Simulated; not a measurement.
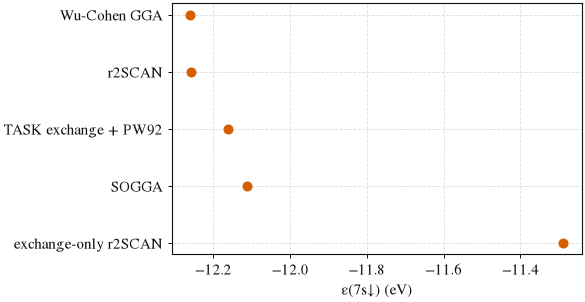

System: the Rf⁺ ion, configuration [Rn] 5f14 6d1 7s2 (high spin). All runs are scalar-relativistic, spin-polarised and spherical, computed with the in-house radial solver. The plot shows the eigenvalue (eV) of the 7s down orbital by 5 methods.

Rank the methods.

The deepest is Wu-Cohen GGA (−12.26) and the shallowest exchange-only r2SCAN (−11.29), a spread of 0.973 eV. In order (eV): Wu-Cohen GGA (−12.26), r2SCAN (−12.26), TASK exchange + PW92 (−12.16), SOGGA (−12.11), exchange-only r2SCAN (−11.29).

Cost: 5 timed runs behind this took 0.29 to 0.4 s of wall time each (median 0.33 s), on one thread (processor not recorded).
